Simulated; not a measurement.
# Nudged elastic band, with input and output: CH4FOSi (charge +1) (part 2 of 2)

The same run, continued: CH4FOSi, charge +1, SMILES O[CH+][SiH2]F; RKS PBE0/def2-SVP. It belongs to a series of runs on one base structure; here: band between the two ends.

Geometry of the input (Å):
```
O  -0.7327  1.5201  -0.3024
C  0.0592  0.8979  0.4408
Si 0.3581  -0.9921  0.0461
F  -0.6629  -0.9584  -1.2237
H  -1.1090  0.9372  -1.0138
H  0.4886  1.5287  1.2394
H  1.7672  -1.1525  -0.3634
H  -0.1686  -1.7808  1.1771
```

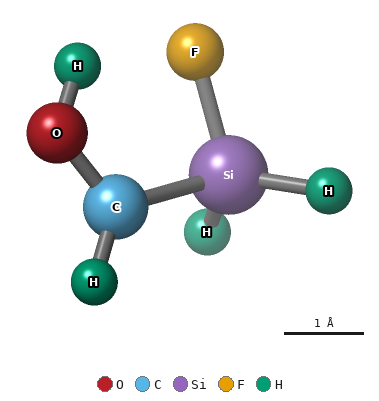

**Figure 1.** The structure as given in the input (ball-and-stick view, seen at a tilt).

### Output, continued
```
NEB iter  44: max|band force component| = 6.086e-2 eV/Å  barrier→ = 0.2800 eV  barrier← = 0.0380 eV  CI = image 5  Δτ_max = 0.0056 Å  (204 SCF iters)
the calculation of the forces begins
reference -13719.43368288 eV, -504.1798884797 hartree; 20, 20 occupied and 60, 60 virtual orbitals, 836 factors
837 factors; integrals over basis functions are off by at most 4.3e-4 eV
mean field evaluation 2496: about -13719.3963 eV, gradient 1.2e-1 eV
mean field -13719.39631763 eV, -504.1785153322 hartree, gradient 1.6e-5 eV, S^2 0.000000; 1 other end points of the search recorded, 0 dependent functions left out
the calculation of the forces begins
reference -13719.39633882 eV, -504.1785161107 hartree; 20, 20 occupied and 60, 60 virtual orbitals, 837 factors
NEB iter  45: max|band force component| = 4.565e-2 eV/Å  barrier→ = 0.2799 eV  barrier← = 0.0378 eV  CI = image 5  Δτ_max = 0.0000 Å  (445 SCF iters)
```

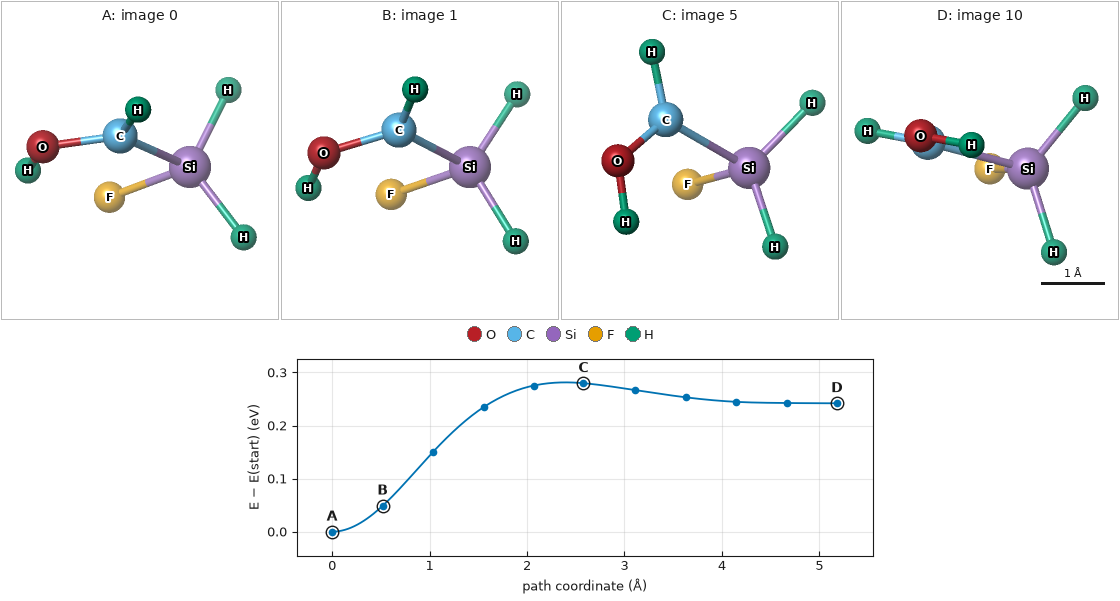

**Figure 2.** Images of the last band (counted from 0; ball-and-stick, seen at a tilt) above the energy along the path; the line is a cubic interpolation that uses the forces. The highest image is number 5, 0.280 eV above the start and 0.038 eV above the end (the climbing image); the end lies 0.242 eV above the start. The path is 5.18 Å long. The band converged in 45 iterations.

```
Total energy: -13719.39633882 eV, -504.1785161107 hartree
Atom 0 at    -0.993241     1.500185     0.199495 Å, force    -0.000322     0.005246     0.008346 eV/Å
Atom 1 at     0.123964     0.934467     0.144359 Å, force    -0.004918     0.000127    -0.001263 eV/Å
Atom 2 at     0.408614    -1.010597    -0.065464 Å, force     0.000014    -0.002094    -0.002273 eV/Å
Atom 3 at     0.295933    -1.068129    -1.666831 Å, force     0.015561    -0.021715    -0.001847 eV/Å
Atom 4 at    -1.773648     0.902771     0.189034 Å, force    -0.007968     0.013916     0.009689 eV/Å
Atom 5 at     0.946641     1.674544     0.154330 Å, force    -0.001136    -0.003213    -0.000099 eV/Å
Atom 6 at     1.755771    -1.308822     0.449647 Å, force     0.005291     0.007529    -0.004877 eV/Å
Atom 7 at    -0.764024    -1.624409     0.595428 Å, force    -0.006523     0.000204    -0.007675 eV/Å
Dipole moment:    -0.203236     0.401619     0.674669 e Å
this run last wrote the band of iteration 45 to [file]
```

### The last band as extended XYZ (Å, eV, eV/Å)
```
8
Properties=species:S:1:pos:R:3:forces:R:3 image=0 energy=-13719.67617
O    -0.7327    1.5201   -0.3024   -0.0015  -0.0040  -0.0024
C     0.0592    0.8979    0.4408   -0.0047  -0.0001  -0.0035
Si    0.3581   -0.9921    0.0461    0.0031  -0.0047  -0.0010
F    -0.6629   -0.9584   -1.2237   -0.0016   0.0024  -0.0008
H    -1.1090    0.9372   -1.0138    0.0024   0.0040   0.0037
H     0.4886    1.5287    1.2394    0.0019   0.0026   0.0014
H     1.7672   -1.1525   -0.3634    0.0020   0.0005   0.0000
H    -0.1686   -1.7808    1.1771   -0.0016  -0.0008   0.0026
8
Properties=species:S:1:pos:R:3:forces:R:3 image=1 energy=-13719.62709
O    -0.8300    1.5033   -0.2038    0.0210   0.0016  -0.0261
C     0.0942    0.9048    0.3932   -0.0108   0.0000   0.0150
Si    0.3848   -0.9922    0.0182   -0.0024   0.0027   0.0030
F    -0.4978   -0.9609   -1.3444   -0.0554   0.0000   0.0303
H    -1.3226    0.9225   -0.8358    0.0602   0.0029  -0.0706
H     0.6573    1.5679    1.0744   -0.0515  -0.0130   0.0711
H     1.8292   -1.2061   -0.1864   -0.0076  -0.0022  -0.0673
H    -0.3152   -1.7392    1.0846    0.0464   0.0079   0.0445
8
Properties=species:S:1:pos:R:3:forces:R:3 image=2 energy=-13719.52512
O    -0.8990    1.5029   -0.1012    0.0192   0.0072  -0.0269
C     0.1164    0.9119    0.3361   -0.0144  -0.0013   0.0177
Si    0.4031   -0.9991   -0.0073   -0.0003   0.0018  -0.0017
F    -0.3128   -0.9997   -1.4560   -0.0646  -0.0220   0.0240
H    -1.5164    0.9305   -0.6132    0.0472   0.0196  -0.0955
H     0.7914    1.6012    0.8759   -0.0464  -0.0216   0.0983
H     1.8555   -1.2456   -0.0210    0.0052   0.0021  -0.0771
H    -0.4383   -1.7020    0.9866    0.0540   0.0142   0.0612
8
Properties=species:S:1:pos:R:3:forces:R:3 image=3 energy=-13719.44135
O    -0.9476    1.5064    0.0010    0.0094   0.0121  -0.0105
C     0.1268    0.9204    0.2742   -0.0141   0.0002   0.0107
Si    0.4124   -1.0067   -0.0295    0.0013  -0.0011  -0.0072
F    -0.1141   -1.0390   -1.5513   -0.0309  -0.0424   0.0031
H    -1.6635    0.9336   -0.3545    0.0102   0.0294  -0.0624
H     0.8862    1.6314    0.6506   -0.0214  -0.0180   0.0748
H     1.8511   -1.2736    0.1342    0.0125   0.0077  -0.0524
H    -0.5513   -1.6725    0.8753    0.0329   0.0121   0.0438
8
Properties=species:S:1:pos:R:3:forces:R:3 image=4 energy=-13719.40078
O    -0.9788    1.5049    0.1004    0.0035   0.0090   0.0025
C     0.1294    0.9286    0.2100   -0.0098   0.0020   0.0037
Si    0.4133   -1.0109   -0.0474    0.0004  -0.0019  -0.0059
F     0.0887   -1.0577   -1.6217    0.0006  -0.0360  -0.0042
H    -1.7484    0.9210   -0.0805   -0.0050   0.0206  -0.0184
H     0.9390    1.6575    0.4041   -0.0063  -0.0066   0.0322
H     1.8180   -1.2950    0.2897    0.0089   0.0077  -0.0244
H    -0.6611   -1.6485    0.7453    0.0077   0.0052   0.0146
8
Properties=species:S:1:pos:R:3:forces:R:3 image=5 energy=-13719.39632
O    -0.9932    1.5002    0.1995   -0.0003   0.0052   0.0083
C     0.1240    0.9345    0.1444   -0.0049   0.0001  -0.0013
Si    0.4086   -1.0106   -0.0655    0.0000  -0.0021  -0.0023
F     0.2959   -1.0681   -1.6668    0.0156  -0.0217  -0.0018
H    -1.7736    0.9028    0.1890   -0.0080   0.0139   0.0097
H     0.9466    1.6745    0.1543   -0.0011  -0.0032  -0.0001
H     1.7558   -1.3088    0.4496    0.0053   0.0075  -0.0049
H    -0.7640   -1.6244    0.5954   -0.0065   0.0002  -0.0077
8
Properties=species:S:1:pos:R:3:forces:R:3 image=6 energy=-13719.40915
O    -0.9288    1.5378    0.3714    0.0046   0.0037   0.0035
C     0.1024    0.9298    0.0002   -0.0026   0.0147   0.0016
Si    0.3802   -1.0220   -0.0910   -0.0031   0.0022   0.0000
F     0.2314   -1.1955   -1.6789    0.0197  -0.0144  -0.0050
H    -1.6695    0.9736    0.6856    0.0168  -0.0135   0.0123
H     0.8804    1.6362   -0.3479   -0.0185   0.0088  -0.0096
H     1.7512   -1.2397    0.4057    0.0060  -0.0109   0.0022
H    -0.7473   -1.6201    0.6549   -0.0228   0.0093  -0.0051
8
Properties=species:S:1:pos:R:3:forces:R:3 image=7 energy=-13719.42291
O    -0.7745    1.5909    0.5397    0.0043   0.0090   0.0040
C     0.0207    0.9098   -0.1495    0.0003   0.0151  -0.0005
Si    0.3438   -1.0317   -0.1138   -0.0067   0.0027  -0.0032
F     0.0301   -1.3486   -1.6530    0.0165  -0.0290  -0.0058
H    -1.3082    1.0956    1.1992    0.0277  -0.0215  -0.0043
H     0.5665    1.5423   -0.8766   -0.0228   0.0111   0.0087
H     1.7729   -1.1513    0.2392    0.0089   0.0010   0.0011
H    -0.6513   -1.6072    0.8148   -0.0282   0.0115   0.0000
8
Properties=species:S:1:pos:R:3:forces:R:3 image=8 energy=-13719.43149
O    -0.5487    1.6576    0.6373    0.0077   0.0088   0.0008
C    -0.1251    0.8731   -0.2447   -0.0006   0.0143  -0.0027
Si    0.3056   -1.0412   -0.1285   -0.0110   0.0009  -0.0021
F    -0.2266   -1.5003   -1.5671    0.0100  -0.0380  -0.0002
H    -0.7034    1.2718    1.5269    0.0184  -0.0286  -0.0183
H     0.0011    1.3901   -1.2163   -0.0041   0.0155   0.0214
H     1.7794   -1.0661   -0.0051    0.0038   0.0228  -0.0052
H    -0.4822   -1.5849    0.9974   -0.0242   0.0044   0.0063
8
Properties=species:S:1:pos:R:3:forces:R:3 image=9 energy=-13719.43366
O    -0.3312    1.7157    0.6388    0.0063   0.0022  -0.0034
C    -0.2763    0.8344   -0.2525   -0.0041   0.0126  -0.0030
Si    0.2721   -1.0486   -0.1353   -0.0079  -0.0009   0.0024
F    -0.4065   -1.6059   -1.4729    0.0067  -0.0273   0.0059
H    -0.0757    1.4403    1.5456    0.0057  -0.0269  -0.0130
H    -0.5947    1.2363   -1.2346    0.0083   0.0163   0.0105
H     1.7504   -1.0020   -0.1954   -0.0016   0.0264  -0.0070
H    -0.3381   -1.5701    1.1064   -0.0134  -0.0025   0.0076
8
Properties=species:S:1:pos:R:3:forces:R:3 image=10 energy=-13719.43412
O    -0.1643    1.7490    0.5857   -0.0021   0.0102   0.0016
C    -0.3921    0.8065   -0.2112    0.0040  -0.0142   0.0000
Si    0.2417   -1.0513   -0.1362   -0.0002  -0.0006  -0.0013
F    -0.4677   -1.6655   -1.4307   -0.0003  -0.0005  -0.0001
H     0.4053    1.5414    1.3572   -0.0006  -0.0013  -0.0010
H    -1.0419    1.1346   -1.0458    0.0001   0.0041   0.0013
H     1.7126   -0.9403   -0.2598   -0.0003   0.0011  -0.0005
H    -0.2935   -1.5744    1.1408   -0.0006   0.0012  -0.0001
```

### Key numbers

| quantity | value |
| --- | --- |
| outcome | converged |
| highest image above the start | 0.280 eV |
| highest image above the end | 0.038 eV |
| wall time | 9.7 min |
| peak memory | 0.17 GiB |

### Remarks

Whether the highest image is a saddle point, and of what order, was not checked.

Hardware used: one thread of Intel Xeon Platinum 8559C (Emerald Rapids). The host was shared with other jobs. The program was a development build.
